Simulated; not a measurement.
**Geometry relaxation, with input and output: Lu₃Ir₃N (part 1 of 3)**

- system: Lu₃Ir₃N (slab, 7 atoms in the cell)
- method: DFT PBE, scalar-relativistic, plane waves, PAW, no spin polarisation

The input holds or restrains some coordinates. Forces given for the steps count only the free coordinates. It belongs to a series of runs on one base structure; here: N put at a top Lu site. Figures and captions count atoms from 1; the log counts them from 0 in places.

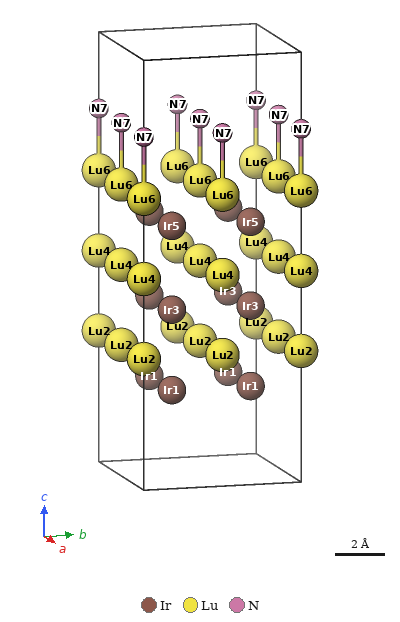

*The starting structure (ball-and-stick view of the 2 × 2 repeat of the cell, with the vacuum cut short, seen slightly off an axis; atoms are numbered from 1 in the order of the input). An atom can appear more than once, as a periodic image.*

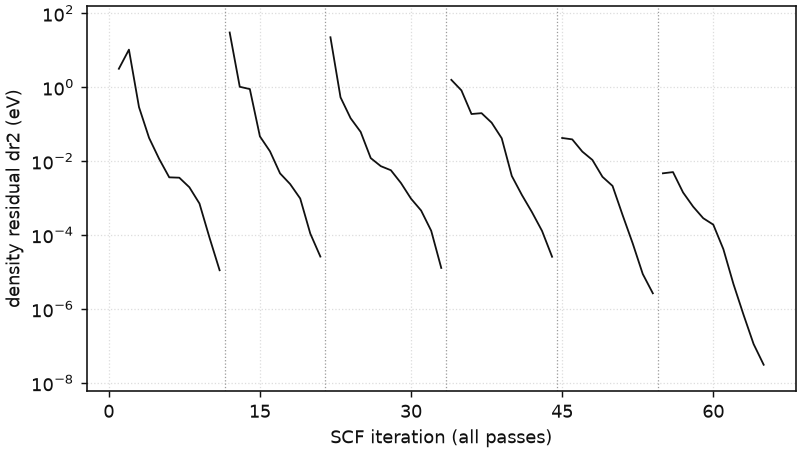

*Convergence of the self-consistent field: density residual dr2 against the SCF iteration. The dotted lines part the SCF passes of the relaxation: geometry steps, rejected trials and re-solves on a re-selected basis.*

The 6 passes take 10 to 12 iterations each, 65 in all.

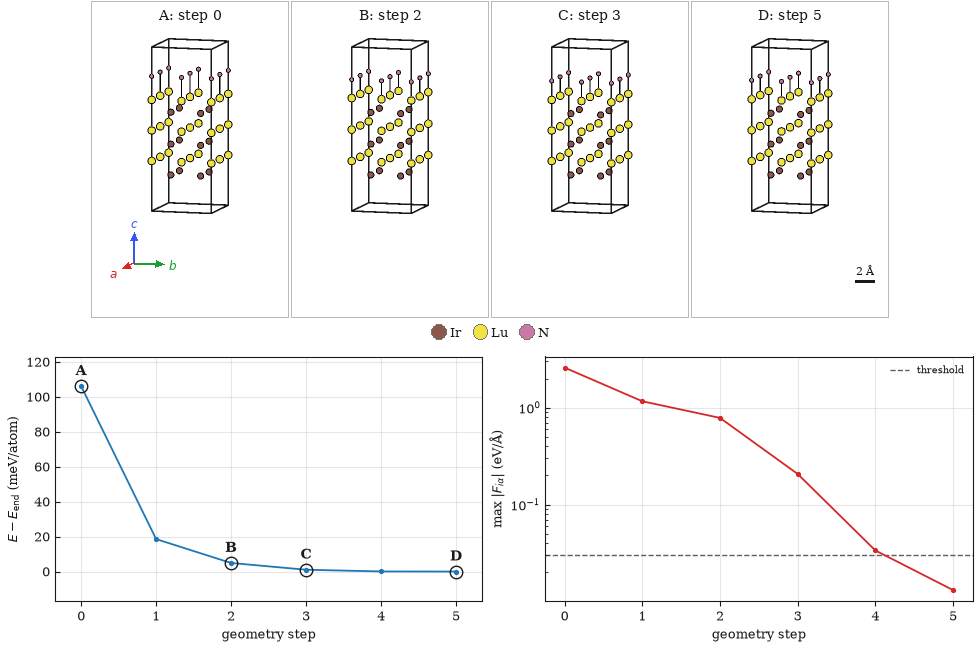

*Frames of the restrained relaxation (ball-and-stick view of the 2 × 2 repeat of the cell, with the vacuum cut short, seen slightly off an axis) above the curves, on which the letters mark them (the first geometry is step 0 here and step 1 in the log).*

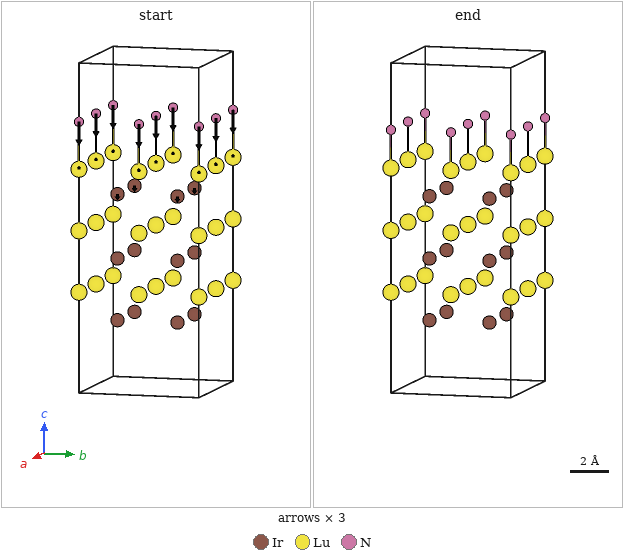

*Before (left) and after (right) the restrained relaxation, at one scale (ball-and-stick view of the 2 × 2 repeat of the cell, with the vacuum cut short, seen slightly off an axis). The black arrows give the displacements, magnified 3 times.*

The largest move is that of N7, 0.44 Å. By element the largest moves are N 0.44 Å, Ir 0.12 Å, Lu 0.07 Å. The lattice vectors keep their values. Distances before and after: Lu6–N7 2.580 → 2.075 Å. The energy falls by 106 meV per atom in 5 geometry steps. Largest force component: 2.6 eV/Å at the start, 0.013 eV/Å at the end. (Atoms are counted from 1 in the order of the input.)

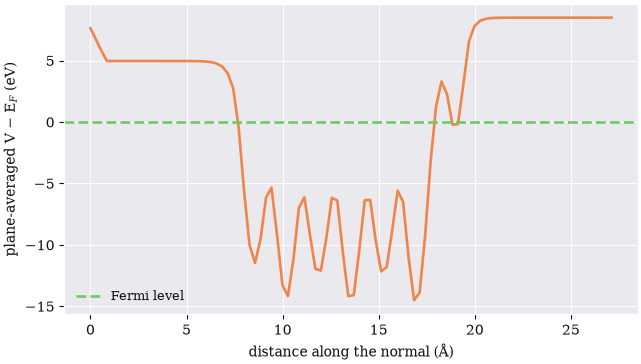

*Plane average of the electrostatic potential energy of an electron across the cell, from the Fermi level.*

The vacuum level lies 8.50 eV above the Fermi level on the upper side and 4.97 eV on the lower.

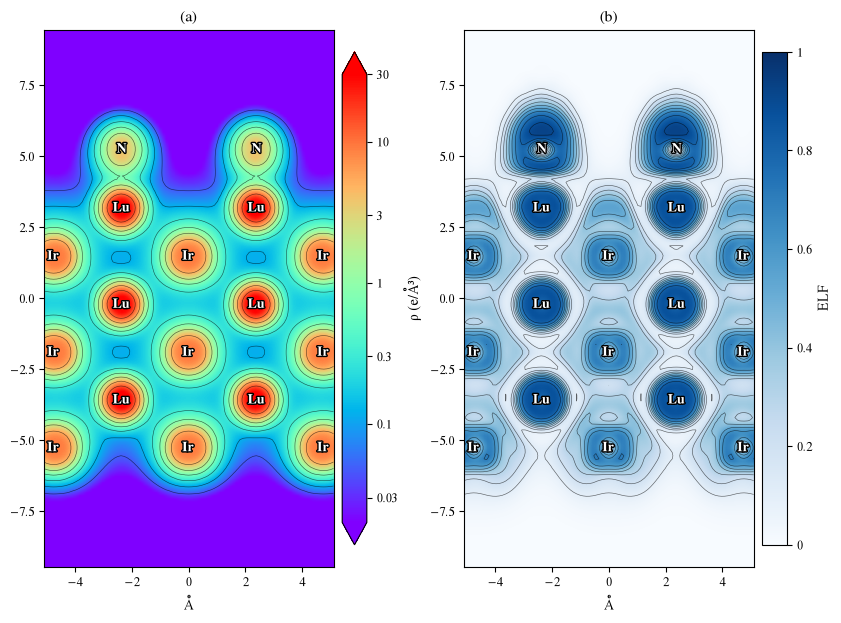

*(a) valence pseudo-density; (b) electron localisation function on the (110) plane of the calculation cell, a cut from vacuum to vacuum.*

Lu–N (2.07 Å): the density is about 0.79 e/Å³ at the midpoint; the ELF peaks at about 0.90 in the valence shell of N, 0.6 Å from its nucleus, and drops to about 0.25 between the two atoms; a polar contact without a shared pair, in a metal. Lu–Ir (2.91 Å): ρ is about 0.27 e/Å³ halfway; the ELF is about 0.25 at the midpoint (no shared electron pair). The density dies away to nearly zero in the vacuum. The strong features right at Ir and Lu lie inside the PAW spheres (semicore, d or f shells) and say nothing about bonding. The fields are those of the smooth PAW valence density.

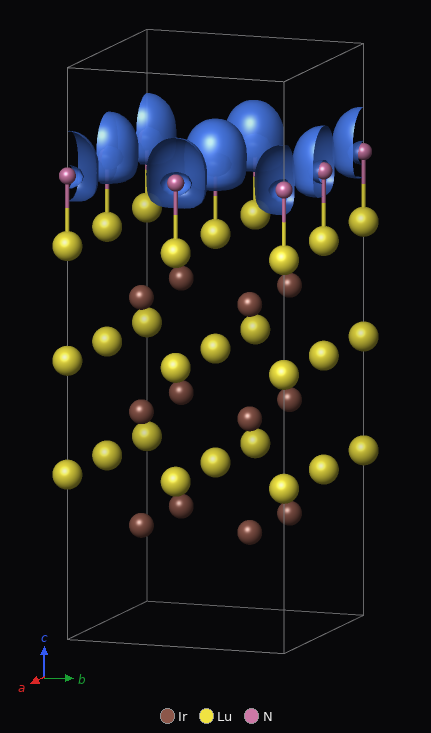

*Isosurface of the ELF at 0.7 (blue), seen slightly off an axis. Core shells and regions of very low density are left out. Sticks mark near contacts.*

Profiles from the grid: Lu–N (2.07 Å): the ELF peaks at about 0.90 in the valence shell of N, 0.6 Å from its nucleus, and drops to about 0.25 between the two atoms (no shared pair; the contact is polar). Lu–Ir (2.91 Å): the ELF is about 0.25 at the midpoint; no shared electron pair.

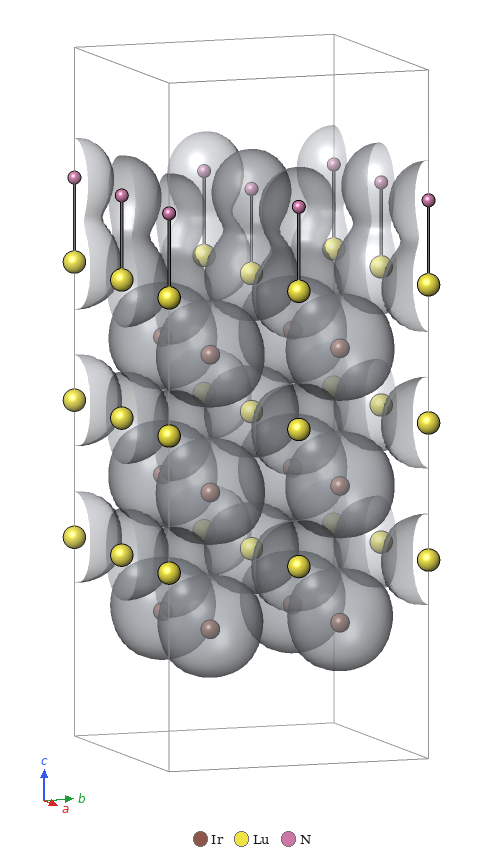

*Isosurface of the valence pseudo-density at 0.3 e/Å³ (grey), seen slightly off an axis. Sticks mark near contacts.*

At this value the density breaks into separate islands; it holds about 90 % of the electrons treated as valence (semicore included). It is pinched off along the Lu–Ir (2.91 Å) contacts. On the grid the lowest density along these lines, outside the cores, is 0.77 e/Å³ (Lu–N, 2.07 Å) and 0.25 e/Å³ (Lu–Ir, 2.91 Å).

The input and output of the run follow.

## Input file
```yaml
crystal:
  lattice:
    - [3.3597444063, 0.0, 0.0]
    - [0.0, 3.3597444063, 0.0]
    - [0.0, 0.0, 27.3993610157]
  atoms:
    - { symbol: Ir, position: [0.5, 0.5, 0.3102262127] }
    - { symbol: Lu, position: [0.0, 0.0, 0.3715368471] }
    - { symbol: Ir, position: [0.5, 0.5, 0.4328474813] }
    - { symbol: Lu, position: [0.0, 0.0, 0.493533195] }
    - { symbol: Ir, position: [0.5, 0.5, 0.5605786245] }
    - { symbol: Lu, position: [0.0, 0.0, 0.6158971048] }
    - { symbol: "N", position: [0.0, 0.0, 0.7100598847] }
basis:
  ecutwfc: 420
kpoints:
  mp_grid: { grid: [9, 9, 1] }
hamiltonian:
  xc: pbe
scf:
  occupations: { method: gaussian, width: 0.1 }
output:
  forces: true
  eigenvalues: true
  write_density: true
  write_potential: true
  elf: true
  volumetric_format: npy
relax:
  adjacent_minimum: "off"
  f_tol: 0.03
  max_steps: 70
  constraints: [{ sites: [0, 1, 2] }]
efield:
  axis: 3
  dipole_correction: true
  ramp_width: 0.04
```

Command:
```bash
dft run input.yaml --threads 4 --pin off --max-ram 10240MiB --backend cpu --events-out ev --progress --plain --runs-dir out
```

## Output
```
Engine: dft, x86_64-unknown-linux-gnu
Pseudopotentials: kind: paw
Pseudopotential: Ir, paw, valence charge 17, recommended cutoff 420 eV (normal), Ir.paw
Pseudopotential: Lu, paw, valence charge 25, recommended cutoff 420 eV (normal), Lu.paw
Pseudopotential: N, paw, valence charge 5, recommended cutoff 420 eV (normal), N.paw
Functional definition: PBE
  parameter kappa = 0.804
  parameter beta = 0.06672455060314922
  exchange = pbe_x(kappa = kappa, mu = beta*pi^2/3)
  correlation = pbe_c(beta = beta)
Crystal: 7 atoms, lattice volume = 309.281 Å³
Basis set: ecut = 420 eV, 6051 PW (Γ), exchange–correlation on 48×48×384 points (8 copies of the dense FFT grid, shifted against one another)
Bands: 79, of which v1, the nominal top of the filled ones, is band 66 counted from 1 (65 counted from 0)
Symmetry: 8 space group operations
Space group: P4mm (ITA 99), of the structure as read, at distance tolerance 6.8e-5 Å
k-points: 15 of 81
Non-local potential: Ir, projectors of the file, l = 0: 3, l = 1: 2, l = 2: 2, l = 3: 1
Non-local potential: Lu, projectors of the file, l = 0: 3, l = 1: 2, l = 2: 2, l = 3: 3
Non-local potential: N, projectors of the file, l = 0: 2, l = 1: 2, l = 2: 1
PAW form: soft (Blöchl's): semilocal exchange-correlation on the pseudo side does not see the compensation charge
PAW one-centre angular grid: Ir, 590 points (default); XC on 64 Gauss nodes
PAW one-centre angular grid: Lu, 590 points (default); XC on 64 Gauss nodes
PAW one-centre angular grid: N, 110 points (default); XC on 64 Gauss nodes
Initial density: superposition of atomic densities (neutral atoms: chi_scale 0, normalization atom), corrected by the library's trained network
Initial wavefunctions: pseudopotential atomic-orbital guess
Functional: x = pbe(κ = 0.804, μ = 0.2195149727645171), c = pbe(β = 0.06672455060314922)
SCF iter   1: F=—  HF=-80384.409339 eV  |F-HF|=—  |Δ(HF+E_count)|=         —  Δρ=9.05e-3  dr2=3.13e0  ethr=1.77e-3  p=-0.172 e·Å  D=-1.00e-1 V/Å  ΔV_dip=2.75 eV  dr2_dipole=1.89e0  V_vac-E_F(+/−)=8.20/5.46 eV  ⟨swp⟩=7.1  Hψ=5308  notcnv=0  defer=2
efield: sawtooth ramp at fractional position 0.9901 (placed from the atoms, in the widest stretch of the axis that holds none; the zero of the levels goes with the place), width 0.0400; the density the first Hamiltonian is built on has a dipole p = -0.172 e·Å; the dipole correction subtracts the counter field D = -1.00e-1 V/Å, which shifts the + side's vacuum level by +2.75 eV against the − side's; the planar-averaged density in the ramp window peaks in size at 2.2e-5 e/Å³
preconditioner: auto → LDOS  [metal: Δε(μ)=0.092 eV  Ē_g=10.209 eV  σ=0.100 eV  W_gap=0.43  n_scr=72 (ndim 8)  ℏωp=21.2 eV  f_vac=0.523  D(μ)=4.48/eV (n_scr^D=14)  β→1.0]
SCF iter   2: F=—  HF=-80384.745576 eV  |F-HF|=—  |Δ(HF+E_count)|=   3.36e-1  Δρ=2.17e-2  dr2=1.03e1  ethr=1.77e-3  p=-0.240 e·Å  D=-1.40e-1 V/Å  ΔV_dip=3.84 eV  dr2_dipole=4.74e0  V_vac-E_F(+/−)=8.28/4.44 eV  ⟨swp⟩=3.5  Hψ=1953  notcnv=0  defer=90  recentre
SCF iter   3: F=—  HF=-80384.356250 eV  |F-HF|=—  |Δ(HF+E_count)|=   3.89e-1  Δρ=3.97e-3  dr2=2.87e-1  ethr=1.77e-3  p=-0.191 e·Å  D=-1.12e-1 V/Å  ΔV_dip=3.06 eV  dr2_dipole=1.50e-1  V_vac-E_F(+/−)=8.25/5.19 eV  ⟨swp⟩=3.3  Hψ=1786  notcnv=0  defer=21
SCF iter   4: F=—  HF=-80384.344288 eV  |F-HF|=—  |Δ(HF+E_count)|=   1.20e-2  Δρ=1.77e-3  dr2=4.22e-2  ethr=2.19e-4  p=-0.210 e·Å  D=-1.23e-1 V/Å  ΔV_dip=3.36 eV  dr2_dipole=9.95e-5  V_vac-E_F(+/−)=8.27/4.91 eV  ⟨swp⟩=1.9  Hψ=1514  notcnv=0  defer=53
SCF iter   5: F=—  HF=-80384.342401 eV  |F-HF|=—  |Δ(HF+E_count)|=   1.89e-3  Δρ=1.25e-3  dr2=1.14e-2  ethr=3.22e-5  p=-0.208 e·Å  D=-1.22e-1 V/Å  ΔV_dip=3.34 eV  dr2_dipole=1.01e-3  V_vac-E_F(+/−)=8.28/4.94 eV  ⟨swp⟩=1.9  Hψ=1735  notcnv=0  defer=54
SCF iter   6: F=—  HF=-80384.342601 eV  |F-HF|=—  |Δ(HF+E_count)|=   2.00e-4  Δρ=7.63e-4  dr2=3.62e-3  ethr=8.73e-6  p=-0.213 e·Å  D=-1.25e-1 V/Å  ΔV_dip=3.42 eV  dr2_dipole=1.11e-3  V_vac-E_F(+/−)=8.29/4.87 eV  ⟨swp⟩=1.8  Hψ=1482  notcnv=0  defer=63
SCF iter   7: F=—  HF=-80384.342694 eV  |F-HF|=—  |Δ(HF+E_count)|=   9.29e-5  Δρ=5.50e-4  dr2=3.54e-3  ethr=2.77e-6  p=-0.215 e·Å  D=-1.26e-1 V/Å  ΔV_dip=3.44 eV  dr2_dipole=1.72e-3  V_vac-E_F(+/−)=8.30/4.86 eV  ⟨swp⟩=2.1  Hψ=1559  notcnv=0  defer=63
SCF iter   8: F=—  HF=-80384.342796 eV  |F-HF|=—  |Δ(HF+E_count)|=   1.02e-4  Δρ=4.21e-4  dr2=1.95e-3  ethr=2.70e-6  p=-0.215 e·Å  D=-1.26e-1 V/Å  ΔV_dip=3.44 eV  dr2_dipole=8.59e-4  V_vac-E_F(+/−)=8.31/4.87 eV  ⟨swp⟩=1.1  Hψ=1108  notcnv=0  defer=63
SCF iter   9: F=—  HF=-80384.343011 eV  |F-HF|=—  |Δ(HF+E_count)|=   2.15e-4  Δρ=2.23e-4  dr2=7.09e-4  ethr=1.49e-6  p=-0.214 e·Å  D=-1.25e-1 V/Å  ΔV_dip=3.44 eV  dr2_dipole=1.70e-4  V_vac-E_F(+/−)=8.32/4.88 eV  ⟨swp⟩=2.0  Hψ=1564  notcnv=0  defer=63
SCF iter  10: F=—  HF=-80384.342989 eV  |F-HF|=—  |Δ(HF+E_count)|=   2.15e-5  Δρ=9.03e-5  dr2=8.40e-5  ethr=5.41e-7  p=-0.214 e·Å  D=-1.25e-1 V/Å  ΔV_dip=3.43 eV  dr2_dipole=3.20e-7  V_vac-E_F(+/−)=8.32/4.89 eV  ⟨swp⟩=2.0  Hψ=1725  notcnv=0  defer=63
SCF iter  11: F=-80384.342999 eV  HF=-80384.342995 eV  |F-HF|=4.42e-6  |Δ(HF+E_count)|=   5.91e-6  Δρ=4.16e-5  dr2=1.11e-5  ethr=1.72e-8  p=-0.214 e·Å  D=-1.25e-1 V/Å  ΔV_dip=3.43 eV  dr2_dipole=2.80e-8  V_vac-E_F(+/−)=8.32/4.89 eV  ⟨swp⟩=21.0  Hψ=16288  notcnv=0
SCF 1 converged in 11 iterations: F = -80384.342999 eV  dr2 = 1.11e-5
  Residual-converged pass: ⟨swp⟩=1.1  Hψ=1247  notcnv=0  max |occ|·‖R‖ = 7.0e-9 eV (tolerance 1.0e-8 eV)  dr2=1.11e-5  dr2_onsite=3.17e-7  max |Δocc| = 6.2e-11
  greatest PAW one-centre occupation: 1.000 electrons in one spin orbital (limit 2), on the Ir atom at site 4 (counted from 0), in its partial waves of l = 0
relax step   1: F+E_penalty+E_count = -80384.34299944 eV  Δ(F+E_penalty+E_count) = +0.000e0 eV  max|allowed force component| = 2.593e0 eV/Å  Δτ_max = 0.0000 Å  (11 SCF iters, dr2 threshold 2.25e-5 eV, accepted)
Initial density: handed on by an earlier stage of this run
Initial wavefunctions: those handed on with the density
```

Cost: the PBE relaxation behind this (7 atoms in its input) took 59 s of wall time on 4 threads of Intel Xeon Platinum 8488C (Sapphire Rapids), with a peak memory of 1.2 GiB. The host was shared, and the program was a development build.
